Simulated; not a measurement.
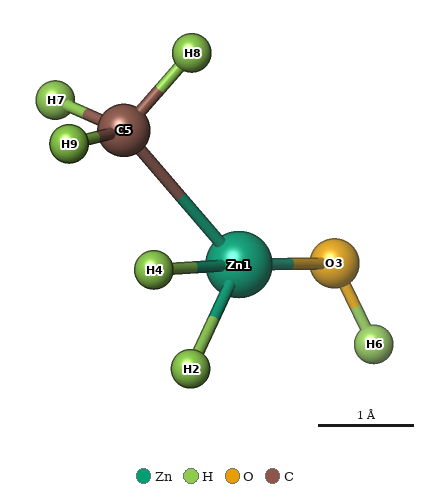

The input geometry (ball-and-stick view, seen at a tilt; atoms are numbered from 1 in the order of the input). Sticks mark near contacts.

**Molecular dynamics of CH$_{6}$OZn (part 1 of 5)**

The run: molecular dynamics of CH$_{6}$OZn. Method and program: UKS PBE0/def2-SVP.

It belongs to a series of runs on one base structure; here: dynamics from the highest image of the converged band. Figures and captions count atoms from 1; the log counts them from 0 in places.

**Input**
```yaml
crystal:
  periodic: [false, false, false]
  atoms:
    - { symbol: Zn, position_ang: [-0.749175, -0.094387, -0.383741] }
    - { symbol: H, position_ang: [0.005539, -1.66045, -0.750781] }
    - { symbol: O, position_ang: [-2.262527, 0.801785, -0.671131] }
    - { symbol: H, position_ang: [0.604402, -0.941432, -0.151403] }
    - { symbol: C, position_ang: [1.099356, 0.275707, 0.629307] }
    - { symbol: H, position_ang: [-2.894845, 0.296585, -1.191709] }
    - { symbol: H, position_ang: [0.767367, 0.503674, 1.655541] }
    - { symbol: H, position_ang: [1.448284, 1.200217, 0.140853] }
    - { symbol: H, position_ang: [1.981498, -0.381599, 0.722964] }
magnetization:
  spin_polarized: true
basis:
  gaussian: { orbitals: def2-SVP }
hamiltonian:
  xc: pbe0
md:
  timestep: 0.5
  n_steps: 200
  ensemble: nve
  temperature: 100.0
  initial_velocities: maxwell_boltzmann
  seed: 2817
```

Run on 2 threads of Arm Neoverse V1, 24 GiB of memory available, shared host.

Launched with:
```bash
dft run input.yaml --threads 2 --pin off --max-ram 3072MiB --backend cpu --events-out ev --progress --plain --runs-dir out
```

**The program's output**
```
Engine: dft, aarch64-unknown-linux-gnu
Functional definition: PBE0
  parameter a = 0.25
  parameter kappa = 0.804
  parameter beta = 0.06672455060314922
  exchange = (1 - a)*pbe_x(kappa = kappa, mu = beta*pi^2/3) + a*exact_x
  correlation = pbe_c(beta = beta)
953 factors; integrals over basis functions are off by at most 3.7e-4 eV
mean field evaluation 1: about -51569.1072 eV, gradient 5.2e1 eV
mean field evaluation 2: about -51538.4937 eV, gradient 9.9e1 eV
mean field evaluation 4: about -51579.3183 eV, gradient 6.5e0 eV
mean field evaluation 8: about -51579.5784 eV, gradient 1.1e-1 eV
mean field evaluation 16: about -51579.5784 eV, gradient 2.5e-5 eV
mean field -51579.57841100 eV, -1895.5145447104 hartree, gradient 2.5e-5 eV, S^2 0.000000; 0 other end points of the search recorded, 0 dependent functions left out
the calculation of the forces begins
reference -51579.57844424 eV, -1895.5145459317 hartree; 25, 25 occupied and 64, 64 virtual orbitals, 953 factors
md step     0: t =     0.00 fs  T =   100.0 K  F+E_penalty+E_count = -51579.57841100 eV  E_kin = 0.090482 eV  conserved = -51579.48792900 eV  (28 SCF iters)
these checks for a lower state are left out or cut short: starts, cluster_reference, orbital_swaps, neighbouring_geometries, increment
953 factors; integrals over basis functions are off by at most 3.7e-4 eV
mean field -51579.57743599 eV, -1895.5145088793 hartree, gradient 2.4e-5 eV, S^2 0.000000; 0 other end points of the search recorded, 0 dependent functions left out
the calculation of the forces begins
reference -51579.57746925 eV, -1895.5145101016 hartree; 25, 25 occupied and 64, 64 virtual orbitals, 953 factors
md step     1: t =     0.50 fs  T =    98.9 K  F+E_penalty+E_count = -51579.57743599 eV  E_kin = 0.089518 eV  conserved = -51579.48791792 eV  (26 SCF iters)
[... from here on the SCF iterations and repeated set-up lines of each step are left out, up to the last step ...]
md step     2: t =     1.00 fs  T =    96.3 K  F+E_penalty+E_count = -51579.57506714 eV  E_kin = 0.087178 eV  conserved = -51579.48788908 eV  (26 SCF iters)
md step     3: t =     1.50 fs  T =    92.7 K  F+E_penalty+E_count = -51579.57175511 eV  E_kin = 0.083901 eV  conserved = -51579.48785363 eV  (26 SCF iters)
md step     4: t =     2.00 fs  T =    88.7 K  F+E_penalty+E_count = -51579.56805648 eV  E_kin = 0.080233 eV  conserved = -51579.48782334 eV  (26 SCF iters)
md step     5: t =     2.50 fs  T =    84.7 K  F+E_penalty+E_count = -51579.56444947 eV  E_kin = 0.076644 eV  conserved = -51579.48780580 eV  (26 SCF iters)
md step     6: t =     3.00 fs  T =    81.1 K  F+E_penalty+E_count = -51579.56121389 eV  E_kin = 0.073412 eV  conserved = -51579.48780183 eV  (26 SCF iters)
md step     7: t =     3.50 fs  T =    78.0 K  F+E_penalty+E_count = -51579.55841836 eV  E_kin = 0.070613 eV  conserved = -51579.48780544 eV  (26 SCF iters)
md step     8: t =     4.00 fs  T =    75.4 K  F+E_penalty+E_count = -51579.55601409 eV  E_kin = 0.068208 eV  conserved = -51579.48780658 eV  (26 SCF iters)
md step     9: t =     4.50 fs  T =    73.2 K  F+E_penalty+E_count = -51579.55399196 eV  E_kin = 0.066196 eV  conserved = -51579.48779570 eV  (26 SCF iters)
md step    10: t =     5.00 fs  T =    71.6 K  F+E_penalty+E_count = -51579.55253019 eV  E_kin = 0.064762 eV  conserved = -51579.48776859 eV  (26 SCF iters)
md step    11: t =     5.50 fs  T =    71.1 K  F+E_penalty+E_count = -51579.55205896 eV  E_kin = 0.064330 eV  conserved = -51579.48772865 eV  (27 SCF iters)
md step    12: t =     6.00 fs  T =    72.4 K  F+E_penalty+E_count = -51579.55320750 eV  E_kin = 0.065523 eV  conserved = -51579.48768489 eV  (26 SCF iters)
md step    13: t =     6.50 fs  T =    76.3 K  F+E_penalty+E_count = -51579.55666704 eV  E_kin = 0.069021 eV  conserved = -51579.48764586 eV  (26 SCF iters)
md step    14: t =     7.00 fs  T =    83.4 K  F+E_penalty+E_count = -51579.56306158 eV  E_kin = 0.075448 eV  conserved = -51579.48761337 eV  (27 SCF iters)
md step    15: t =     7.50 fs  T =    94.3 K  F+E_penalty+E_count = -51579.57292219 eV  E_kin = 0.085342 eV  conserved = -51579.48758033 eV  (27 SCF iters)
md step    16: t =     8.00 fs  T =   109.7 K  F+E_penalty+E_count = -51579.58679795 eV  E_kin = 0.099264 eV  conserved = -51579.48753422 eV  (27 SCF iters)
md step    17: t =     8.50 fs  T =   130.4 K  F+E_penalty+E_count = -51579.60545125 eV  E_kin = 0.117987 eV  conserved = -51579.48746387 eV  (27 SCF iters)
md step    18: t =     9.00 fs  T =   157.7 K  F+E_penalty+E_count = -51579.63003619 eV  E_kin = 0.142670 eV  conserved = -51579.48736605 eV  (27 SCF iters)
md step    19: t =     9.50 fs  T =   193.3 K  F+E_penalty+E_count = -51579.66216504 eV  E_kin = 0.174917 eV  conserved = -51579.48724760 eV  (32 SCF iters)
md step    20: t =    10.00 fs  T =   239.5 K  F+E_penalty+E_count = -51579.70381521 eV  E_kin = 0.216686 eV  conserved = -51579.48712921 eV  (29 SCF iters)
md step    21: t =    10.50 fs  T =   298.4 K  F+E_penalty+E_count = -51579.75704018 eV  E_kin = 0.269992 eV  conserved = -51579.48704861 eV  (32 SCF iters)
md step    22: t =    11.00 fs  T =   371.7 K  F+E_penalty+E_count = -51579.82343263 eV  E_kin = 0.336363 eV  conserved = -51579.48706990 eV  (32 SCF iters)
md step    23: t =    11.50 fs  T =   459.7 K  F+E_penalty+E_count = -51579.90322163 eV  E_kin = 0.415926 eV  conserved = -51579.48729514 eV  (32 SCF iters)
md step    24: t =    12.00 fs  T =   559.2 K  F+E_penalty+E_count = -51579.99385644 eV  E_kin = 0.505988 eV  conserved = -51579.48786799 eV  (31 SCF iters)
md step    25: t =    12.50 fs  T =   662.2 K  F+E_penalty+E_count = -51580.08807182 eV  E_kin = 0.599131 eV  conserved = -51579.48894085 eV  (31 SCF iters)
md step    26: t =    13.00 fs  T =   753.2 K  F+E_penalty+E_count = -51580.17202566 eV  E_kin = 0.681477 eV  conserved = -51579.49054816 eV  (31 SCF iters)
md step    27: t =    13.50 fs  T =   810.2 K  F+E_penalty+E_count = -51580.22545559 eV  E_kin = 0.733110 eV  conserved = -51579.49234558 eV  (31 SCF iters)
md step    28: t =    14.00 fs  T =   811.5 K  F+E_penalty+E_count = -51580.22760982 eV  E_kin = 0.734289 eV  conserved = -51579.49332079 eV  (31 SCF iters)
md step    29: t =    14.50 fs  T =   751.9 K  F+E_penalty+E_count = -51580.17238465 eV  E_kin = 0.680346 eV  conserved = -51579.49203900 eV  (32 SCF iters)
md step    30: t =    15.00 fs  T =   662.5 K  F+E_penalty+E_count = -51580.08760055 eV  E_kin = 0.599457 eV  conserved = -51579.48814335 eV  (32 SCF iters)
md step    31: t =    15.50 fs  T =   610.2 K  F+E_penalty+E_count = -51580.03631928 eV  E_kin = 0.552129 eV  conserved = -51579.48419059 eV  (32 SCF iters)
md step    32: t =    16.00 fs  T =   656.3 K  F+E_penalty+E_count = -51580.07784852 eV  E_kin = 0.593805 eV  conserved = -51579.48404355 eV  (31 SCF iters)
md step    33: t =    16.50 fs  T =   802.6 K  F+E_penalty+E_count = -51580.21417961 eV  E_kin = 0.726188 eV  conserved = -51579.48799189 eV  (32 SCF iters)
md step    34: t =    17.00 fs  T =   988.0 K  F+E_penalty+E_count = -51580.38624690 eV  E_kin = 0.893931 eV  conserved = -51579.49231549 eV  (32 SCF iters)
md step    35: t =    17.50 fs  T =  1139.9 K  F+E_penalty+E_count = -51580.52551738 eV  E_kin = 1.031423 eV  conserved = -51579.49409474 eV  (32 SCF iters)
md step    36: t =    18.00 fs  T =  1220.7 K  F+E_penalty+E_count = -51580.59790340 eV  E_kin = 1.104501 eV  conserved = -51579.49340261 eV  (32 SCF iters)
md step    37: t =    18.50 fs  T =  1232.3 K  F+E_penalty+E_count = -51580.60665001 eV  E_kin = 1.114997 eV  conserved = -51579.49165336 eV  (32 SCF iters)
md step    38: t =    19.00 fs  T =  1197.5 K  F+E_penalty+E_count = -51580.57349277 eV  E_kin = 1.083550 eV  conserved = -51579.48994276 eV  (32 SCF iters)
md step    39: t =    19.50 fs  T =  1142.1 K  F+E_penalty+E_count = -51580.52212419 eV  E_kin = 1.033433 eV  conserved = -51579.48869135 eV  (28 SCF iters)
md step    40: t =    20.00 fs  T =  1086.4 K  F+E_penalty+E_count = -51580.47088615 eV  E_kin = 0.982982 eV  conserved = -51579.48790452 eV  (32 SCF iters)
md step    41: t =    20.50 fs  T =  1043.7 K  F+E_penalty+E_count = -51580.43183307 eV  E_kin = 0.944386 eV  conserved = -51579.48744754 eV  (32 SCF iters)
md step    42: t =    21.00 fs  T =  1022.4 K  F+E_penalty+E_count = -51580.41225708 eV  E_kin = 0.925067 eV  conserved = -51579.48719009 eV  (32 SCF iters)
md step    43: t =    21.50 fs  T =  1027.1 K  F+E_penalty+E_count = -51580.41641157 eV  E_kin = 0.929356 eV  conserved = -51579.48705579 eV  (32 SCF iters)
md step    44: t =    22.00 fs  T =  1060.5 K  F+E_penalty+E_count = -51580.44655770 eV  E_kin = 0.959527 eV  conserved = -51579.48703045 eV  (32 SCF iters)
md step    45: t =    22.50 fs  T =  1122.9 K  F+E_penalty+E_count = -51580.50314449 eV  E_kin = 1.015990 eV  conserved = -51579.48715468 eV  (32 SCF iters)
md step    46: t =    23.00 fs  T =  1212.0 K  F+E_penalty+E_count = -51580.58419562 eV  E_kin = 1.096681 eV  conserved = -51579.48751491 eV  (32 SCF iters)
md step    47: t =    23.50 fs  T =  1321.6 K  F+E_penalty+E_count = -51580.68406757 eV  E_kin = 1.195843 eV  conserved = -51579.48822451 eV  (32 SCF iters)
md step    48: t =    24.00 fs  T =  1439.5 K  F+E_penalty+E_count = -51580.79190017 eV  E_kin = 1.302516 eV  conserved = -51579.48938460 eV  (31 SCF iters)
md step    49: t =    24.50 fs  T =  1546.7 K  F+E_penalty+E_count = -51580.89044332 eV  E_kin = 1.399454 eV  conserved = -51579.49098916 eV  (30 SCF iters)
md step    50: t =    25.00 fs  T =  1618.0 K  F+E_penalty+E_count = -51580.95675387 eV  E_kin = 1.464007 eV  conserved = -51579.49274717 eV  (31 SCF iters)
md step    51: t =    25.50 fs  T =  1628.6 K  F+E_penalty+E_count = -51580.96740398 eV  E_kin = 1.473554 eV  conserved = -51579.49384975 eV  (31 SCF iters)
md step    52: t =    26.00 fs  T =  1567.1 K  F+E_penalty+E_count = -51580.91100347 eV  E_kin = 1.417944 eV  conserved = -51579.49305950 eV  (31 SCF iters)
md step    53: t =    26.50 fs  T =  1454.2 K  F+E_penalty+E_count = -51580.80554646 eV  E_kin = 1.315826 eV  conserved = -51579.48972067 eV  (31 SCF iters)
md step    54: t =    27.00 fs  T =  1347.9 K  F+E_penalty+E_count = -51580.70502298 eV  E_kin = 1.219564 eV  conserved = -51579.48545944 eV  (32 SCF iters)
md step    55: t =    27.50 fs  T =  1314.6 K  F+E_penalty+E_count = -51580.67333771 eV  E_kin = 1.189509 eV  conserved = -51579.48382911 eV  (32 SCF iters)
md step    56: t =    28.00 fs  T =  1379.1 K  F+E_penalty+E_count = -51580.73421488 eV  E_kin = 1.247829 eV  conserved = -51579.48638610 eV  (32 SCF iters)
md step    57: t =    28.50 fs  T =  1502.5 K  F+E_penalty+E_count = -51580.85010789 eV  E_kin = 1.359509 eV  conserved = -51579.49059890 eV  (27 SCF iters)
md step    58: t =    29.00 fs  T =  1617.6 K  F+E_penalty+E_count = -51580.95685326 eV  E_kin = 1.463643 eV  conserved = -51579.49321042 eV  (32 SCF iters)
md step    59: t =    29.50 fs  T =  1676.8 K  F+E_penalty+E_count = -51581.01062384 eV  E_kin = 1.517241 eV  conserved = -51579.49338286 eV  (32 SCF iters)
md step    60: t =    30.00 fs  T =  1670.0 K  F+E_penalty+E_count = -51581.00315433 eV  E_kin = 1.511068 eV  conserved = -51579.49208625 eV  (32 SCF iters)
md step    61: t =    30.50 fs  T =  1613.0 K  F+E_penalty+E_count = -51580.94989581 eV  E_kin = 1.459457 eV  conserved = -51579.49043854 eV  (32 SCF iters)
md step    62: t =    31.00 fs  T =  1530.5 K  F+E_penalty+E_count = -51580.87380715 eV  E_kin = 1.384783 eV  conserved = -51579.48902376 eV  (33 SCF iters)
md step    63: t =    31.50 fs  T =  1445.4 K  F+E_penalty+E_count = -51580.79585809 eV  E_kin = 1.307862 eV  conserved = -51579.48799625 eV  (32 SCF iters)
md step    64: t =    32.00 fs  T =  1375.5 K  F+E_penalty+E_count = -51580.73190992 eV  E_kin = 1.244586 eV  conserved = -51579.48732384 eV  (32 SCF iters)
md step    65: t =    32.50 fs  T =  1332.6 K  F+E_penalty+E_count = -51580.69269494 eV  E_kin = 1.205761 eV  conserved = -51579.48693362 eV  (32 SCF iters)
md step    66: t =    33.00 fs  T =  1323.8 K  F+E_penalty+E_count = -51580.68461880 eV  E_kin = 1.197842 eV  conserved = -51579.48677701 eV  (32 SCF iters)
md step    67: t =    33.50 fs  T =  1352.2 K  F+E_penalty+E_count = -51580.71035452 eV  E_kin = 1.223507 eV  conserved = -51579.48684778 eV  (32 SCF iters)
md step    68: t =    34.00 fs  T =  1416.5 K  F+E_penalty+E_count = -51580.76887522 eV  E_kin = 1.281684 eV  conserved = -51579.48719077 eV  (32 SCF iters)
md step    69: t =    34.50 fs  T =  1510.7 K  F+E_penalty+E_count = -51580.85480643 eV  E_kin = 1.366912 eV  conserved = -51579.48789445 eV  (32 SCF iters)
md step    70: t =    35.00 fs  T =  1622.6 K  F+E_penalty+E_count = -51580.95723608 eV  E_kin = 1.468182 eV  conserved = -51579.48905374 eV  (32 SCF iters)
md step    71: t =    35.50 fs  T =  1732.9 K  F+E_penalty+E_count = -51581.05864191 eV  E_kin = 1.567978 eV  conserved = -51579.49066343 eV  (32 SCF iters)
md step    72: t =    36.00 fs  T =  1816.0 K  F+E_penalty+E_count = -51581.13561169 eV  E_kin = 1.643195 eV  conserved = -51579.49241626 eV  (32 SCF iters)
md step    73: t =    36.50 fs  T =  1846.6 K  F+E_penalty+E_count = -51581.16430088 eV  E_kin = 1.670827 eV  conserved = -51579.49347404 eV  (32 SCF iters)
md step    74: t =    37.00 fs  T =  1813.4 K  F+E_penalty+E_count = -51581.13338138 eV  E_kin = 1.640774 eV  conserved = -51579.49260751 eV  (28 SCF iters)
md step    75: t =    37.50 fs  T =  1737.2 K  F+E_penalty+E_count = -51581.06115399 eV  E_kin = 1.571848 eV  conserved = -51579.48930552 eV  (33 SCF iters)
md step    76: t =    38.00 fs  T =  1674.0 K  F+E_penalty+E_count = -51581.00008887 eV  E_kin = 1.514699 eV  conserved = -51579.48538999 eV  (33 SCF iters)
md step    77: t =    38.50 fs  T =  1684.3 K  F+E_penalty+E_count = -51581.00829735 eV  E_kin = 1.523997 eV  conserved = -51579.48430069 eV  (33 SCF iters)
md step    78: t =    39.00 fs  T =  1784.0 K  F+E_penalty+E_count = -51581.10134765 eV  E_kin = 1.614228 eV  conserved = -51579.48711976 eV  (33 SCF iters)
md step    79: t =    39.50 fs  T =  1930.2 K  F+E_penalty+E_count = -51581.23760197 eV  E_kin = 1.746504 eV  conserved = -51579.49109780 eV  (33 SCF iters)
md step    80: t =    40.00 fs  T =  2058.6 K  F+E_penalty+E_count = -51581.35595133 eV  E_kin = 1.862688 eV  conserved = -51579.49326368 eV  (33 SCF iters)
md step    81: t =    40.50 fs  T =  2128.5 K  F+E_penalty+E_count = -51581.41907820 eV  E_kin = 1.925945 eV  conserved = -51579.49313347 eV  (33 SCF iters)
md step    82: t =    41.00 fs  T =  2134.9 K  F+E_penalty+E_count = -51581.42355576 eV  E_kin = 1.931744 eV  conserved = -51579.49181222 eV  (33 SCF iters)
md step    83: t =    41.50 fs  T =  2094.8 K  F+E_penalty+E_count = -51581.38575860 eV  E_kin = 1.895392 eV  conserved = -51579.49036653 eV  (33 SCF iters)
md step    84: t =    42.00 fs  T =  2030.1 K  F+E_penalty+E_count = -51581.32616421 eV  E_kin = 1.836901 eV  conserved = -51579.48926273 eV  (33 SCF iters)
md step    85: t =    42.50 fs  T =  1959.5 K  F+E_penalty+E_count = -51581.26154121 eV  E_kin = 1.773008 eV  conserved = -51579.48853288 eV  (33 SCF iters)
md step    86: t =    43.00 fs  T =  1896.1 K  F+E_penalty+E_count = -51581.20365308 eV  E_kin = 1.715604 eV  conserved = -51579.48804950 eV  (33 SCF iters)
md step    87: t =    43.50 fs  T =  1849.0 K  F+E_penalty+E_count = -51581.16066966 eV  E_kin = 1.672975 eV  conserved = -51579.48769515 eV  (33 SCF iters)
md step    88: t =    44.00 fs  T =  1824.9 K  F+E_penalty+E_count = -51581.13868066 eV  E_kin = 1.651250 eV  conserved = -51579.48743055 eV  (34 SCF iters)
md step    89: t =    44.50 fs  T =  1829.0 K  F+E_penalty+E_count = -51581.14217628 eV  E_kin = 1.654871 eV  conserved = -51579.48730502 eV  (33 SCF iters)
md step    90: t =    45.00 fs  T =  1863.2 K  F+E_penalty+E_count = -51581.17328626 eV  E_kin = 1.685856 eV  conserved = -51579.48742983 eV  (33 SCF iters)
md step    91: t =    45.50 fs  T =  1925.4 K  F+E_penalty+E_count = -51581.23010469 eV  E_kin = 1.742157 eV  conserved = -51579.48794731 eV  (29 SCF iters)
md step    92: t =    46.00 fs  T =  2006.7 K  F+E_penalty+E_count = -51581.30469143 eV  E_kin = 1.815725 eV  conserved = -51579.48896618 eV  (34 SCF iters)
md step    93: t =    46.50 fs  T =  2090.2 K  F+E_penalty+E_count = -51581.38174945 eV  E_kin = 1.891290 eV  conserved = -51579.49045980 eV  (33 SCF iters)
md step    94: t =    47.00 fs  T =  2152.4 K  F+E_penalty+E_count = -51581.43960400 eV  E_kin = 1.947508 eV  conserved = -51579.49209602 eV  (34 SCF iters)
md step    95: t =    47.50 fs  T =  2169.3 K  F+E_penalty+E_count = -51581.45591200 eV  E_kin = 1.962828 eV  conserved = -51579.49308386 eV  (34 SCF iters)
md step    96: t =    48.00 fs  T =  2130.2 K  F+E_penalty+E_count = -51581.41984827 eV  E_kin = 1.927492 eV  conserved = -51579.49235643 eV  (34 SCF iters)
md step    97: t =    48.50 fs  T =  2052.8 K  F+E_penalty+E_count = -51581.34694718 eV  E_kin = 1.857397 eV  conserved = -51579.48955021 eV  (33 SCF iters)
md step    98: t =    49.00 fs  T =  1984.7 K  F+E_penalty+E_count = -51581.28203596 eV  E_kin = 1.795781 eV  conserved = -51579.48625502 eV  (33 SCF iters)
md step    99: t =    49.50 fs  T =  1977.4 K  F+E_penalty+E_count = -51581.27447712 eV  E_kin = 1.789182 eV  conserved = -51579.48529489 eV  (32 SCF iters)
md step   100: t =    50.00 fs  T =  2045.5 K  F+E_penalty+E_count = -51581.33832136 eV  E_kin = 1.850767 eV  conserved = -51579.48755468 eV  (33 SCF iters)
md step   101: t =    50.50 fs  T =  2154.4 K  F+E_penalty+E_count = -51581.44014803 eV  E_kin = 1.949312 eV  conserved = -51579.49083591 eV  (32 SCF iters)
md step   102: t =    51.00 fs  T =  2251.0 K  F+E_penalty+E_count = -51581.52941436 eV  E_kin = 2.036735 eV  conserved = -51579.49267894 eV  (33 SCF iters)
md step   103: t =    51.50 fs  T =  2300.6 K  F+E_penalty+E_count = -51581.57428856 eV  E_kin = 2.081670 eV  conserved = -51579.49261903 eV  (33 SCF iters)
md step   104: t =    52.00 fs  T =  2298.0 K  F+E_penalty+E_count = -51581.57085979 eV  E_kin = 2.079300 eV  conserved = -51579.49155944 eV  (33 SCF iters)
md step   105: t =    52.50 fs  T =  2256.0 K  F+E_penalty+E_count = -51581.53165745 eV  E_kin = 2.041236 eV  conserved = -51579.49042119 eV  (33 SCF iters)
md step   106: t =    53.00 fs  T =  2191.2 K  F+E_penalty+E_count = -51581.47220805 eV  E_kin = 1.982608 eV  conserved = -51579.48959992 eV  (33 SCF iters)
md step   107: t =    53.50 fs  T =  2116.9 K  F+E_penalty+E_count = -51581.40451235 eV  E_kin = 1.915435 eV  conserved = -51579.48907757 eV  (33 SCF iters)
md step   108: t =    54.00 fs  T =  2042.4 K  F+E_penalty+E_count = -51581.33666985 eV  E_kin = 1.847986 eV  conserved = -51579.48868374 eV  (33 SCF iters)
md step   109: t =    54.50 fs  T =  1974.7 K  F+E_penalty+E_count = -51581.27501061 eV  E_kin = 1.786724 eV  conserved = -51579.48828656 eV  (30 SCF iters)
md step   110: t =    55.00 fs  T =  1920.8 K  F+E_penalty+E_count = -51581.22586288 eV  E_kin = 1.737990 eV  conserved = -51579.48787291 eV  (33 SCF iters)
md step   111: t =    55.50 fs  T =  1887.8 K  F+E_penalty+E_count = -51581.19566189 eV  E_kin = 1.708118 eV  conserved = -51579.48754344 eV  (33 SCF iters)
```

The PBE0/def2-SVP dynamics run behind this (9 atoms in its input) took 10 min on 2 threads of Arm Neoverse V1. The machine was shared, so the time is rough. The program was a development build.
